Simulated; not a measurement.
# The perfect armchair MoS2 nanoribbon (N = 7, bare edges), part 2 of 4

Aim: is the armchair MoS2 nanoribbon (N = 7, bare edges) a metal or a semiconductor?

DFT PBE, plane waves, PAW; relaxation of a wire's period (the session's first sound run).

So far. Step 2 (The relaxed wire): The cell's length comes to 5.459 Å with no moment.

### 3. Bands of the perfect wire

This step: DFT PBE, plane waves, PAW; bands of a perfect wire.

At the relaxed period the bands are computed along the axis; those that cross an energy going forward count the channels that a perfect wire would open there.

File input.yaml:

```yaml
crystal:
  lattice:
    - [16.54, 0.0, 0.0]
    - [0.0, 10.12, 0.0]
    - [0.0, 0.0, 5.4594152463]
  atoms:
    - { symbol: Mo, position: [0.221496523, 0.5, 0.020939996] }
    - { symbol: Mo, position: [0.403448199, 0.5, 0.99483039] }
    - { symbol: Mo, position: [0.596551801, 0.5, 0.99483039] }
    - { symbol: Mo, position: [0.778503477, 0.5, 0.020939996] }
    - { symbol: S, position: [0.205970896, 0.653640632, 0.324734431] }
    - { symbol: S, position: [0.205970896, 0.346359368, 0.324734431] }
    - { symbol: S, position: [0.401684927, 0.652028612, 0.334633659] }
    - { symbol: S, position: [0.401684927, 0.347971388, 0.334633659] }
    - { symbol: S, position: [0.598315073, 0.652028612, 0.334633659] }
    - { symbol: S, position: [0.598315073, 0.347971388, 0.334633659] }
    - { symbol: S, position: [0.794029104, 0.653640632, 0.324734431] }
    - { symbol: S, position: [0.794029104, 0.346359368, 0.324734431] }
    - { symbol: Mo, position: [0.302434809, 0.5, 0.507786219] }
    - { symbol: Mo, position: [0.5, 0.5, 0.499839377] }
    - { symbol: Mo, position: [0.697565191, 0.5, 0.507786219] }
    - { symbol: S, position: [0.308079374, 0.657834227, 0.828958977] }
    - { symbol: S, position: [0.308079374, 0.342165773, 0.828958977] }
    - { symbol: S, position: [0.5, 0.654957416, 0.833202904] }
    - { symbol: S, position: [0.5, 0.345042584, 0.833202904] }
    - { symbol: S, position: [0.691920626, 0.657834227, 0.828958977] }
    - { symbol: S, position: [0.691920626, 0.342165773, 0.828958977] }
kpoints:
  mp_grid: { grid: [1, 1, 15] }
  band_path: { path: ["Γ", Z], npoints: 50 }
scf:
  occupations: { method: fermi_dirac, width: 0.05 }
hamiltonian:
  xc: pbe
output:
  dos: { e_range: [-5, 4] }
  write_potential: true
  write_density: true
  volumetric_format: npy
  elf: true
```

Started as:

```console
$ dft run input.yaml --threads 4 --pin off --max-ram 16384MiB --backend cpu --events-out ev --progress --plain --runs-dir out
```

Numbers of over 12 decimals in the logs are rounded to 6 here.

Log:

```text
[...]
Crystal: 21 atoms, lattice volume = 913.823 Å³
Basis set: ecut = 420 eV, 17837 PW (Γ)
Bands: 112, of which v1, the nominal top of the filled ones, is band 91 counted from 1 (90 counted from 0)
Symmetry: 4 space group operations
[...]
k-points: 8 of 15 (time reversal used)
[...]
SCF iter   1: F=—  HF=-47331.921400 eV  |F-HF|=—  |Δ(HF+E_count)|=         —  Δρ=8.89e-3  dr2=9.18e-1  ethr=1.77e-3  ⟨swp⟩=7.6  Hψ=3863  notcnv=0  defer=15
[...]
SCF iter  13: F=-47331.831503 eV  HF=-47331.831503 eV  |F-HF|=2.42e-8  |Δ(HF+E_count)|=   1.70e-8  Δρ=1.10e-6  dr2=3.36e-8  ethr=5.49e-11  ⟨swp⟩=9.0  Hψ=3044  notcnv=0
SCF 1 converged in 13 iterations: F = -47331.831503 eV  dr2 = 3.36e-8
[...]
NSCF: frozen V_eff on 51 k-points
WARN: The output density's exchange-correlation potential varies sharply where the density is thin. Do not read a vacuum level from v_tot or v_xc, or from such a field of the output density. On a cell that repeats whose density bears no net charge and no dipole along the vacuum's axis use v_es (v_loc + v_h of the components); under efield.dipole_correction with no amplitude use v_es + v_field, which holds any externa [...]
SCF converged after 13 iterations
Free energy (F): -47331.831503 eV
[...]
Internal energy: -47331.825292 eV  (E = F + TS)
E sigma→0 (E₀):  -47331.828397 eV
Entropy (-TS):   -0.006211 eV (-0.296 meV/atom)
Fermi energy:    1.374896 eV
[...]
--- Band table (eV; the first three rows and the last of 8) ---
  k-point 0: bands = [... 87 lower, 0.7759, 0.8259, 0.9893, 1.1884, 1.6461, 1.6792, 1.6794, 1.7116, ... 17 higher]
  k-point 1: bands = [... 87 lower, 0.7729, 0.8346, 0.9899, 1.1673, 1.6594, 1.6735, 1.6999, 1.7144, ... 17 higher]
  k-point 2: bands = [... 87 lower, 0.7693, 0.8575, 0.9842, 1.1082, 1.6601, 1.7096, 1.7208, 1.7602, ... 17 higher]
  k-point 7: bands = [... 87 lower, 0.8073, 0.8930, 0.9155, 0.9512, 1.7181, 1.7338, 2.1347, 2.1734, ... 17 higher]
```

It took 2.5 min on 4 threads of Arm Neoverse V2, shared host; peak memory 4.3 GiB.

In the SCF lines HF is the Harris–Foulkes energy and dr2 the Hartree energy of the density residual, in eV; the loop may stop once dr2 is under the threshold and the program's other checks hold. Hψ counts applications of the Hamiltonian.

This step gave:

```
energy at zero smearing                 : -47331.8284 eV
band gap on the path through both edges : 0.4576 eV
```

Electronic bands along the path, in eV, zero at the Fermi level; v1 is the highest filled band, c1 the lowest empty one:

```
point     v4     v3     v2     v1    c1    c2    c3    c4
    Γ  -0.60  -0.55  -0.39  -0.19  0.27  0.30  0.30  0.34
    Z  -0.57  -0.48  -0.46  -0.42  0.35  0.36  0.77  0.81
```

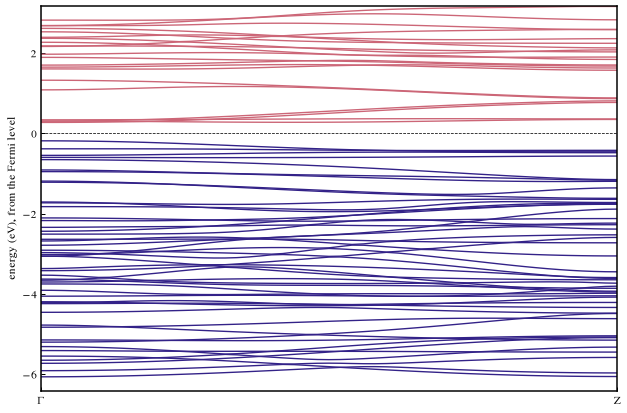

Electronic bands along the path; lines of filled and empty bands in two colours.

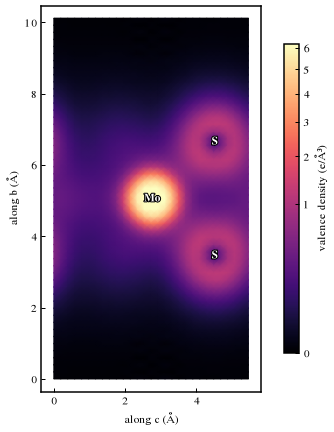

Valence density in the cb plane at fractional x = 0.302, with atoms of Mo and S within 0.2 Å of it. It is the smooth field of the valence electrons, not physical close to the nuclei. The colour scale is stretched toward low values.

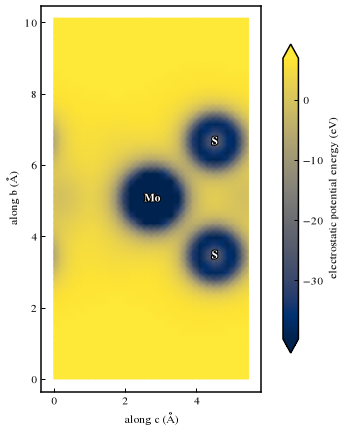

Electrostatic potential energy in the cb plane at fractional x = 0.302, with atoms of Mo and S within 0.2 Å of it. With pseudopotentials it is smooth inside the atoms' cores, unlike the true potential.

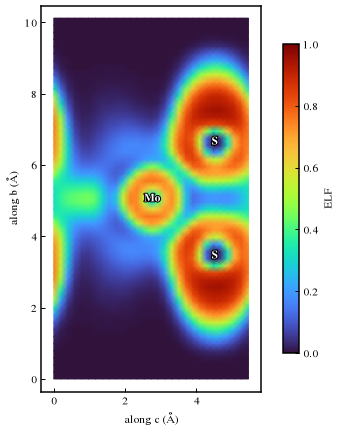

ELF in the cb plane at fractional x = 0.302, with atoms of Mo and S within 0.2 Å of it. It is the smooth field of the valence electrons, not physical close to the nuclei.

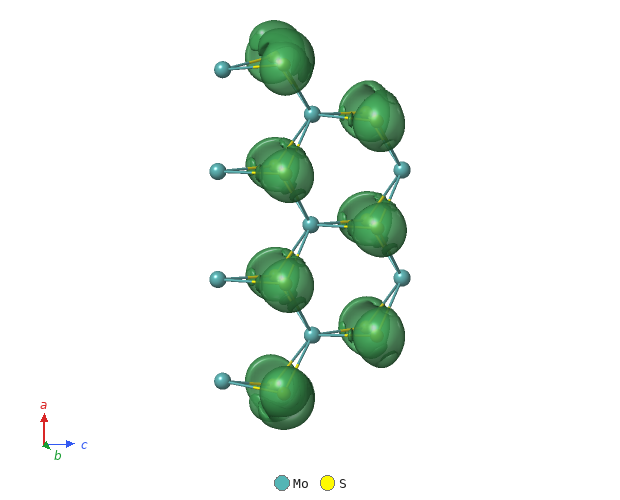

Surface of ELF = 0.85.

The gap is 0.458 eV, with spin left out.

The path shows a direct gap of 0.46 eV (valence top at Γ, conduction bottom at Γ).

### 4. Levels at the same atoms, k-mesh 1×1×11

This step: DFT LDA, plane waves, PAW; bands of a perfect wire at the PBE geometry.

The atoms stay at the PBE geometry and the functional changes. At fixed atoms LDA and the gradient-corrected functionals usually give like bands; this run checks that. Against the first PBE run of this kind, the mesh along the wire has 11 points against 15.

Changes to input.yaml since step 3:

```diff
@@ -28,3 +28,3 @@
 kpoints:
-  mp_grid: { grid: [1, 1, 15] }
+  mp_grid: { grid: [1, 1, 11] }
   band_path: { path: ["Γ", Z], npoints: 50 }
@@ -33,8 +33,2 @@
 hamiltonian:
-  xc: pbe
-output:
-  dos: { e_range: [-5, 4] }
-  write_potential: true
-  write_density: true
-  volumetric_format: npy
-  elf: true
+  xc: lda
```

Log:

```text
[...]
Crystal: 21 atoms, lattice volume = 913.823 Å³
Basis set: ecut = 420 eV, 17837 PW (Γ)
Bands: 112, of which v1, the nominal top of the filled ones, is band 91 counted from 1 (90 counted from 0)
Symmetry: 4 space group operations
[...]
k-points: 6 of 11 (time reversal used)
[...]
SCF iter   1: F=—  HF=-46083.763114 eV  |F-HF|=—  |Δ(HF+E_count)|=         —  Δρ=9.00e-3  dr2=8.06e-1  ethr=1.77e-3  ⟨swp⟩=7.7  Hψ=2887  notcnv=0  defer=12
[...]
SCF iter  11: F=-46083.632399 eV  HF=-46083.632399 eV  |F-HF|=2.40e-8  |Δ(HF+E_count)|=   1.27e-7  Δρ=2.32e-6  dr2=7.08e-8  ethr=5.49e-11  ⟨swp⟩=10.0  Hψ=2247  notcnv=0
SCF 1 converged in 11 iterations: F = -46083.632399 eV  dr2 = 7.08e-8
[...]
SCF converged after 11 iterations
Free energy (F): -46083.632399 eV
[...]
Internal energy: -46083.622531 eV  (E = F + TS)
E sigma→0 (E₀):  -46083.627465 eV
Entropy (-TS):   -0.009868 eV (-0.470 meV/atom)
Fermi energy:    1.128700 eV
[...]
--- Band table (eV; the first three rows and the last of 6) ---
  k-point 0: bands = [... 87 lower, 0.5704, 0.6185, 0.7739, 0.9687, 1.3769, 1.4072, 1.4128, 1.4448, ... 17 higher]
  k-point 1: bands = [... 87 lower, 0.5658, 0.6355, 0.7745, 0.9317, 1.3998, 1.4036, 1.4468, 1.4477, ... 17 higher]
  k-point 2: bands = [... 87 lower, 0.5658, 0.6752, 0.7592, 0.8355, 1.3762, 1.4530, 1.5054, 1.5567, ... 17 higher]
  k-point 5: bands = [... 87 lower, 0.6036, 0.6898, 0.6988, 0.7374, 1.4381, 1.4565, 1.8735, 1.9150, ... 17 higher]
```

It took 2.2 min on 4 threads; peak memory 4.1 GiB.

This step gave:

```
energy at zero smearing                 : -46083.6275 eV
band gap on the path through both edges : 0.4025 eV
```

Electronic bands along the path, in eV, zero at the Fermi level; v1 is the highest filled band, c1 the lowest empty one:

```
point     v4     v3     v2     v1    c1    c2    c3    c4
    Γ  -0.56  -0.51  -0.35  -0.16  0.25  0.28  0.28  0.32
    Z  -0.52  -0.44  -0.43  -0.39  0.31  0.33  0.76  0.80
```

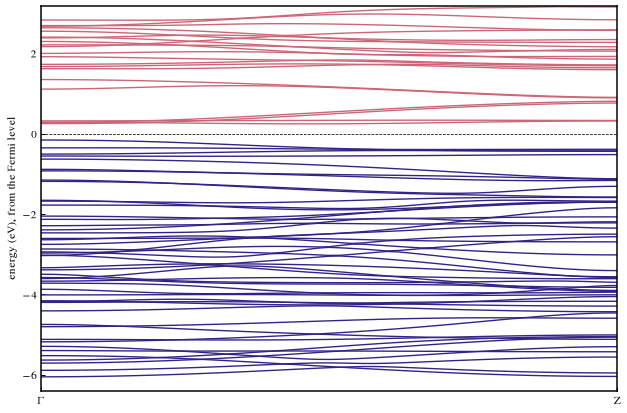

Electronic bands along the path; lines of filled and empty bands in two colours.

The gap is 0.402 eV, against 0.458 eV under PBE at the relaxed period.

### 5. Levels at the same atoms, k-mesh 1×1×11 (run 2)

This step: DFT PBEsol, plane waves, PAW; bands of a perfect wire at the PBE geometry.

The atoms stay at the PBE geometry and the functional changes. At fixed atoms LDA and the gradient-corrected functionals usually give like bands; this run checks that. Against the first PBE run of this kind, the mesh along the wire has 11 points against 15.

Changes to input.yaml since step 4:

```diff
@@ -33,2 +33,2 @@
 hamiltonian:
-  xc: lda
+  xc: pbesol
```

Log:

```text
[...]
Crystal: 21 atoms, lattice volume = 913.823 Å³
Basis set: ecut = 420 eV, 17837 PW (Γ)
Bands: 112, of which v1, the nominal top of the filled ones, is band 91 counted from 1 (90 counted from 0)
Symmetry: 4 space group operations
[...]
k-points: 6 of 11 (time reversal used)
[...]
--- Band table (eV; the first three rows and the last of 6) ---
  k-point 0: bands = [... 87 lower, 0.7380, 0.7884, 0.9448, 1.1478, 1.5892, 1.6128, 1.6215, 1.6459, ... 17 higher]
  k-point 1: bands = [... 87 lower, 0.7330, 0.8046, 0.9445, 1.1075, 1.6015, 1.6177, 1.6505, 1.6616, ... 17 higher]
  k-point 2: bands = [... 87 lower, 0.7314, 0.8419, 0.9282, 1.0079, 1.5824, 1.6595, 1.7200, 1.7715, ... 17 higher]
  k-point 5: bands = [... 87 lower, 0.7679, 0.8564, 0.8663, 0.9024, 1.6478, 1.6660, 2.0831, 2.1259, ... 17 higher]
[key lines of the parts left out:]
SCF converged after 14 iterations
Free energy (F): -46681.999168 eV
Fermi energy:    1.321222 eV
```

Run time: 2.2 min. Hardware: 4 threads; peak memory 4.1 GiB; 8.8 min of CPU time.

The electronic bands at the labelled points (eV, zero at the Fermi level; v1 is the highest filled band, c1 the lowest empty one):

```
point     v4     v3     v2     v1    c1    c2    c3    c4
    Γ  -0.58  -0.53  -0.38  -0.17  0.27  0.29  0.30  0.32
    Z  -0.55  -0.47  -0.46  -0.42  0.33  0.34  0.78  0.82
```

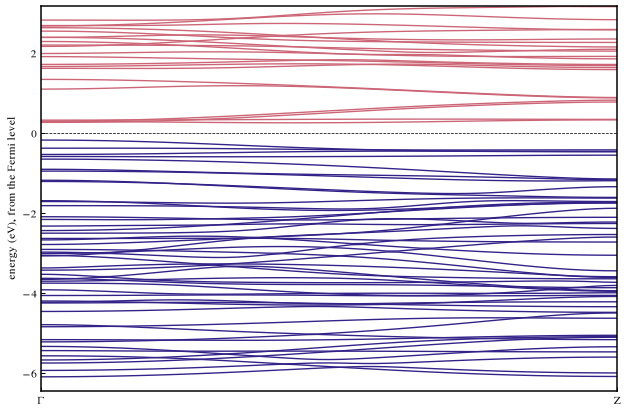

Electronic bands along the path; lines of filled and empty bands in two colours.

The gap is 0.432 eV, against 0.458 eV under PBE at the relaxed period.

### 6. Another level of theory, cutoff 500 eV, k-mesh 1×1×11

This step: DFT r2SCAN, plane waves, PAW; bands of a perfect wire at the PBE geometry.

The atoms stay at the PBE geometry and the functional changes. r2SCAN also reads the kinetic-energy density; it often gives larger moments and wider gaps than PBE, at a higher cost. Against the first PBE run of this kind, the cutoff is 500 eV against 420 and the mesh along the wire has 11 points against 15.

Changes to input.yaml since step 5:

```diff
@@ -33,2 +33,2 @@
 hamiltonian:
-  xc: pbesol
+  xc: r2scan
```

Log:

```text
[...]
Crystal: 21 atoms, lattice volume = 913.823 Å³
Basis set: ecut = 500 eV, 23131 PW (Γ), exchange–correlation on 500×300×160 points (64 copies of the dense FFT grid, shifted against one another)
Bands: 112, of which v1, the nominal top of the filled ones, is band 91 counted from 1 (90 counted from 0)
Symmetry: 4 space group operations
[...]
k-points: 6 of 11 (time reversal used)
[...]
--- Band table (eV; the first three rows and the last of 6) ---
  k-point 0: bands = [... 87 lower, 0.5883, 0.6358, 0.8053, 1.0184, 1.6347, 1.6640, 1.6920, 1.7242, ... 17 higher]
  k-point 1: bands = [... 87 lower, 0.5834, 0.6510, 0.8043, 0.9760, 1.6623, 1.6843, 1.7013, 1.7316, ... 17 higher]
  k-point 2: bands = [... 87 lower, 0.5809, 0.6852, 0.7898, 0.8778, 1.6737, 1.7471, 1.7570, 1.8040, ... 17 higher]
  k-point 5: bands = [... 87 lower, 0.6175, 0.7079, 0.7431, 0.7751, 1.7424, 1.7647, 2.1043, 2.1248, ... 17 higher]
[key lines of the parts left out:]
SCF converged after 14 iterations
Free energy (F): -47466.455195 eV
Fermi energy:    1.293585 eV
```

Wall time 3.8 min (4 threads); peak memory 6.1 GiB.

The electronic bands at the labelled points (eV, zero at the Fermi level; v1 is the highest filled band, c1 the lowest empty one):

```
point     v4     v3     v2     v1    c1    c2    c3    c4
    Γ  -0.71  -0.66  -0.49  -0.28  0.34  0.37  0.40  0.43
    Z  -0.67  -0.59  -0.55  -0.52  0.45  0.47  0.83  0.84
```

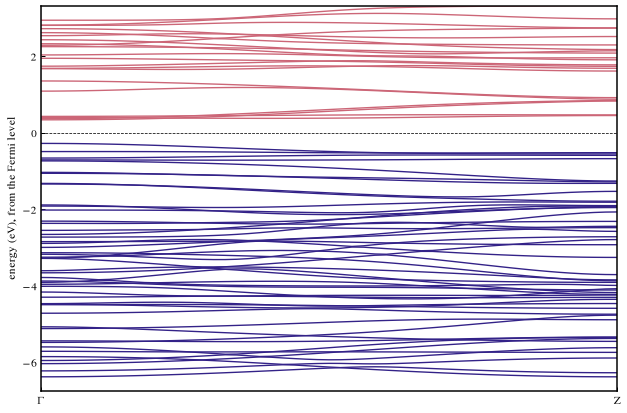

Electronic bands along the path; lines of filled and empty bands in two colours.

The gap is 0.616 eV, against 0.458 eV under PBE at the relaxed period.

### 7. The series together

Times are for 4 threads of Arm Neoverse V2, shared host. The series side by side:

```
no.   level  band gap on the path through both edges (eV)     time  memory (GiB)
  1     LDA                                        0.4025  2.2 min           4.1
  2  PBEsol                                        0.4317  2.2 min           4.1
  3  r2SCAN                                        0.6163  3.8 min           6.1
```

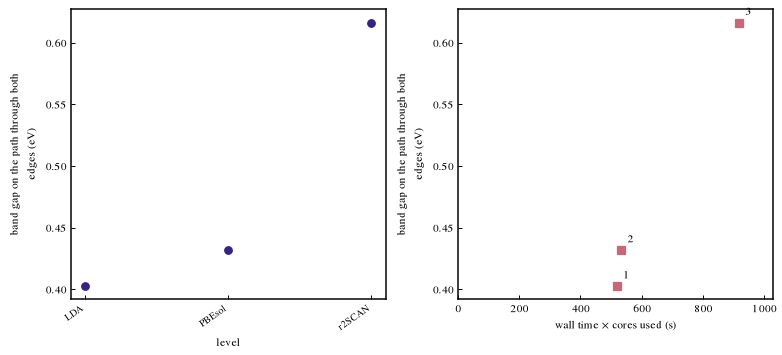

The series as plots; the last panel sets the first result against cost, with the runs numbered as in the table.

### 8. With spin-orbit coupling, k-mesh 1×1×10

This step: DFT PBE, plane waves, fully relativistic PAW; bands of a perfect wire with spin-orbit coupling.

Spin-orbit coupling mixes the spins and splits bands that cross or touch without it, so it can open or close channels. Fully relativistic datasets take the place of the scalar ones. Against the first PBE run of this kind, the mesh along the wire has 10 points against 15.

Changes to input.yaml since step 6:

```diff
@@ -28,3 +28,3 @@
 kpoints:
-  mp_grid: { grid: [1, 1, 11] }
+  mp_grid: { grid: [1, 1, 10] }
   band_path: { path: ["Γ", Z], npoints: 50 }
@@ -33,2 +33,6 @@
 hamiltonian:
-  xc: r2scan
+  xc: pbe
+  pseudopotentials: { kind: paw_fr }
+magnetization:
+  noncollinear: true
+  spin_orbit: true
```

Log:

```text
[...]
non-collinear run that drives no moment, with spin-orbit: no starting moment large enough to seed its density (crystal.atoms[].spin), no starting occupations that ask for one, no magnetisation constraint and no magnetic field, so the semilocal B_xc is pinned to zero
Crystal: 21 atoms, lattice volume = 913.823 Å³
Basis set: ecut = 420 eV, 17837 PW (Γ)
[...]
k-point 0: bands = [... 178 lower, 0.9911, 0.9911, 1.1915, 1.1915, 1.6461, 1.6461, 1.6731, 1.6731, ... 38 higher]
  k-point 1: bands = [... 178 lower, 0.9898, 0.9898, 1.1443, 1.1443, 1.6593, 1.6593, 1.6810, 1.6810, ... 38 higher]
  k-point 2: bands = [... 178 lower, 0.9699, 0.9699, 1.0347, 1.0347, 1.6500, 1.6500, 1.7248, 1.7248, ... 38 higher]
  k-point 5: bands = [... 178 lower, 0.9205, 0.9205, 0.9539, 0.9539, 1.7189, 1.7189, 1.7312, 1.7312, ... 38 higher]
[key lines of the parts left out:]
SCF converged after 17 iterations
Magnetization: |M| = 0.0000 μB,  M = (+0.0000, +0.0000, +0.0000) μB
Free energy (F): -47340.092176 eV
Fermi energy:    1.376048 eV
```

It took 31 min on 4 threads; peak memory 14 GiB.

This step gave:

- energy at zero smearing: -47340.0890 eV
- band gap on the path through both edges: 0.4546 eV

Electronic bands along the path, in eV, zero at the Fermi level; v1 is the highest filled band, c1 the lowest empty one:

```
point     v4     v3     v2     v1    c1    c2    c3    c4
    Γ  -0.38  -0.38  -0.18  -0.18  0.27  0.27  0.30  0.30
    Z  -0.46  -0.46  -0.42  -0.42  0.34  0.34  0.36  0.36
```

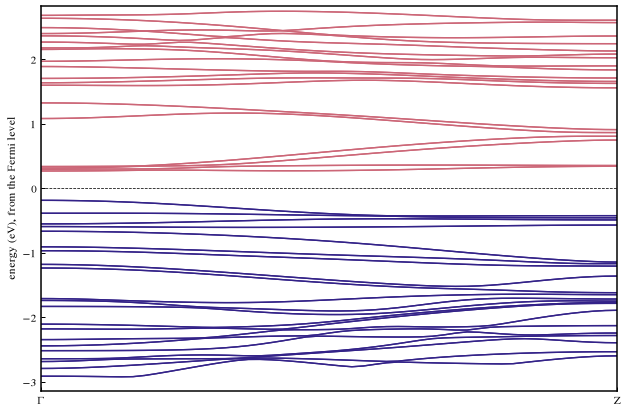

Electronic bands along the path; lines of filled and empty bands in two colours.

The gap is 0.455 eV, against 0.458 eV under PBE at the relaxed period, with no moment.

[end of part 2 of 4]

[Logs are printed without paths, hosts, clocks, repeated set-up lines and the standing remarks that a program may print on its own settings, such as how far it seeks lower states.]

[Hosts, paths, dates, database ids (printed as entryN), source tags and the programs' standing remarks are cut or masked in the printed files.]
